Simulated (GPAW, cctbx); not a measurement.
# VH₂: does the functional change the density? PBE and LDA

VH₂ (space group Fm3̄m, No. 225), a = 4.226 Å. The same cell was run with PBE and LDA in GPAW, and the bars show how far three structure factors of the conventional cell lie from those by PBE. The geometry is the one relaxed with PBE. The run is spin-polarised and started ferromagnetic. Core electrons are frozen as in free atoms.

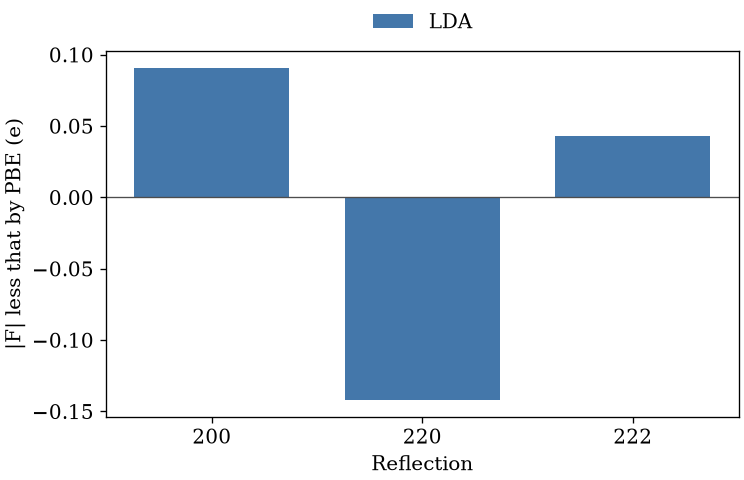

| functional | F(200) (e) | F(220) (e) | F(222) (e) |
| --- | --- | --- | --- |
| PBE | 59.042 | 54.307 | 43.984 |
| LDA | 59.133 | 54.165 | 44.027 |

The largest difference is −0.142 e, by LDA on 220. For comparison, bonding itself changes |F| of 220 by 0.559 e with PBE, so the functional matters on that scale. The run says nothing on whether this crystal structure is the stable one.

Unless a measurement is named, the values are calculated.

What the underlying runs cost (VH2), all on 1 thread of Intel Xeon at 2.80GHz (Skylake/Cascade Lake), shared host:

| program | run | level | atoms | k-mesh | cutoff | runs | wall time |
| --- | --- | --- | --- | --- | --- | --- | --- |
| GPAW | SCF and density | PBE, spin-polarised | 3 | 9×9×9 | 550 eV | 1 | 46 s |
| cctbx | structure factors | – | – | – | – | 2 | 0.54 to 1 s each |
| GPAW | SCF and density | LDA, spin-polarised | 3 | 9×9×9 | 550 eV | 1 | 59 s |

Each time is that of one step. Some steps read the files of earlier runs, which need not all be listed here.
